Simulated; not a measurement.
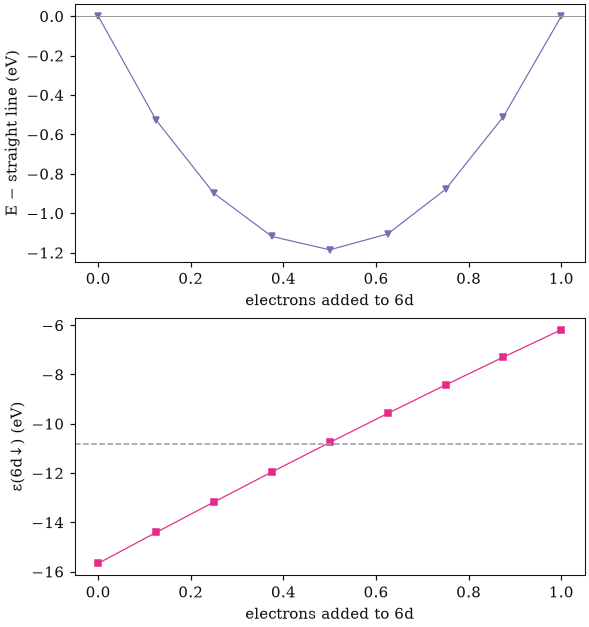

Theory: scalar-relativistic Kohn-Sham, PBEsol, spin-polarised, spherical densities, finite nucleus (computed with the in-house radial solver). The occupation of the 6d shell is varied from Rg⁺ ([Rn] 5f14 6d9 7s1 (high spin)) to Rg ([Rn] 5f14 6d10 7s1 (high spin)), with spherical fractional occupations. The plot shows the total energy less the straight line between the end points, and the eigenvalue of 6d↓ (the dashed line is minus the energy to take the whole electron out).

Question: What does the shape say about the method?

Answer: The curve is convex (below the straight line), with the largest deviation among the points computed, −1.19 eV, at 0.5. The end points differ by 10.8 eV, the energy to take the electron out. The eigenvalue, which is the slope of the energy (Janak's theorem), moves from −15.7 eV at 0 to −6.19 eV at 1; for a straight line it would stay constant, and a parabola would sag by an eighth of this change, scaled to a whole electron, 1.19 eV. Convexity is the mark of the delocalisation error, which puts fractional charges too low; for p, d and f shells the spherical spreading of the fraction adds to it.

Timing: 9 timed runs behind this took 0.38 to 0.68 s of wall time each (median 0.52 s), on one thread (processor not recorded).
